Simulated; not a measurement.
# Layer-resolved density of states of 1T-MnS₂ monolayer

The density of states of 1T-MnS₂ monolayer, projected onto the atoms of each layer (PBE-D3(BJ), 18 × 18 k-points in the plane). Symbols along the top name the layers, the dashed line is the Fermi level. The brightest or darkest 1 % of values share one colour.

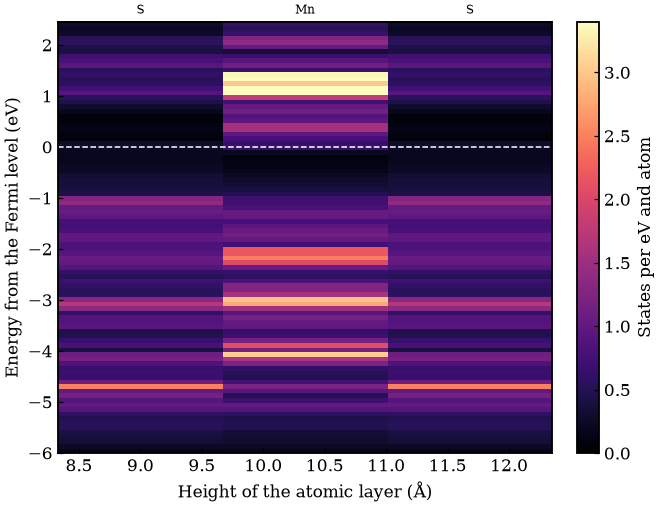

Within 1 eV of the Fermi level the Mn layer at 10.3 Å has the most states, 0.68 per eV and atom, and the S layers at 9.0 and 11.7 Å the fewest, 0.25. Only some of the empty bands were computed, so the map stops below the last of them and may lack states near its top. The sheet is a model: the run doesn't tell whether it can be made.

The run (SCF, bands and DOS, PBE-D3(BJ), spin-polarised, MnS2, 3 atoms, k-mesh 18×18×1, cutoff 420 eV) took 67 s on 2 threads of Intel Xeon at 2.50GHz (Skylake/Cascade Lake), shared host.
